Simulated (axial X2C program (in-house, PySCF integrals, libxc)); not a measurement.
Relativistic diatomic calculation for NaLi

NaLi. The reference is closed-shell NaLi; the roots are vertical excitation energies. The distance is the PBE0 minimum at charge 0. Computed at this level: EOM-EE-CCSD, two-component X2C with atomic mean-field Coulomb and Gaunt terms, Na dyall-acv3z, Li dyall-acv3z (cores contracted) (axial X2C program (in-house, PySCF integrals, libxc)).

### The input
```
{"zs": [11, 3], "q": 0, "bas": ["dyall-acv3z", "dyall-acv3z"], "r0": 2.88, "eom": "ee", "thr": -2.0, "nmax": 88}
```

The line is the task of a batch: nuclear charges, charge, bases, a first guess of the distance and further settings. This report covers the levels named above. The log is that of the reference distance 2.918 Å.

Launched within a batch (the task file carries these settings):
```bash
python <driver script> task.json out
```

### Output
```
two-component X2C + atomic mean field  HF
basis functions 132  fitting functions 577  grid points 4367
iter        total energy     max residual
   1       -169.371585283     1.96e-01
   2       -169.487917504     6.12e-03
   3       -169.488497943     1.51e-03
   4       -169.488540832     3.28e-04
   5       -169.488549253     1.11e-04
   6       -169.488550691     2.16e-05
   7       -169.488550733     5.26e-06
   8       -169.488550735     7.80e-07
converged
one-electron -250.02683304  Coulomb 90.39040596  exact exchange -15.82151219  xc functional 0.00000000  nuclear repulsion 5.98452637  atomic mean-field constant -0.01513783
correlated 10  virtual 230  natural virtual 88  E(MP2) -0.293645589  MP2 remainder -0.058780504
iter   CCSD correlation   residual
   1     -0.241040581   1.37e-01
   2     -0.247542204   6.77e-02
   3     -0.247153670   1.60e-02
   4     -0.247204479   5.75e-03
   5     -0.247227621   1.82e-03
   6     -0.247218571   5.55e-04
   7     -0.247220149   2.05e-04
   8     -0.247221144   8.52e-05
   9     -0.247220764   3.81e-05
  10     -0.247220936   1.61e-05
  11     -0.247220769   6.39e-06
  12     -0.247220806   2.65e-06
  13     -0.247220807   1.23e-06
(T) -0.0015865791679941846  T1 0.0138  D1 0.0275  max T2 0.072
EOM-EE-CCSD roots
2*Omega      energy/Eh   energy/eV  one-particle weight
    0       0.04199324      1.1427      0.971
    0       0.05613491      1.5275      0.963
    0       0.05613492      1.5275      0.963
    0       0.06906954      1.8795      0.840
    0       0.08276518      2.2522      0.967
    2       0.04199325      1.1427      0.971
    2       0.05615118      1.5280      0.963
    2       0.08276517      2.2522      0.967
    2       0.09515007      2.5892      0.878
    4       0.05616745      1.5284      0.963
    4       0.11908970      3.2406      0.924
    4       0.13583626      3.6963      0.908
    6       0.14767026      4.0183      0.913
```

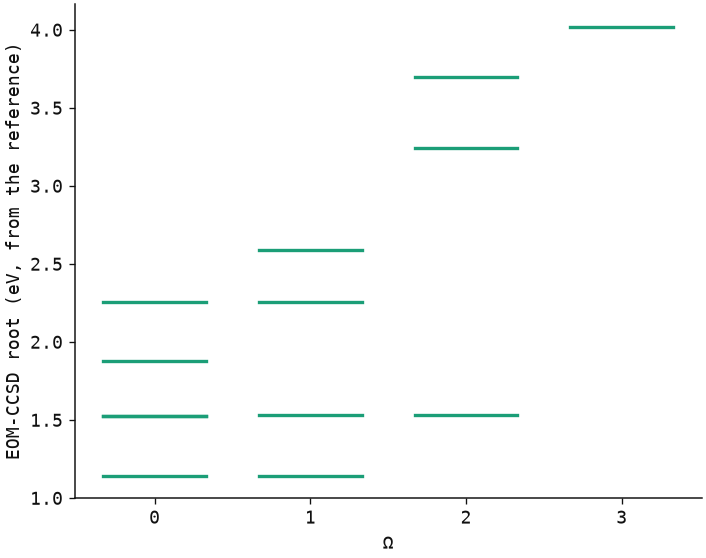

EOM-CCSD roots by Ω at 2.92 Å. The lowest has Ω = 0 and lies at 1.143 eV, with one-particle weight 0.97.

### Results in brief

| quantity | value |
| --- | --- |
| outcome | converged |
| HF energy of the reference NaLi | −169.48855 hartree |
| MP2 energy of the reference NaLi | −169.78220 hartree |
| CCSD energy of the reference NaLi (with the MP2 share of the virtual spinors left out of the coupled-cluster step) | −169.79455 hartree |
| CCSD(T) energy of the reference NaLi | −169.79614 hartree |
| T1 diagnostic (spinor form; for a closed shell √2 times the usual value) | 0.014 |
| hardware | 1 thread of Arm Neoverse N1, 60 GiB of memory available, shared host |
| wall time | 45 s |
| peak memory | 0.62 GiB |
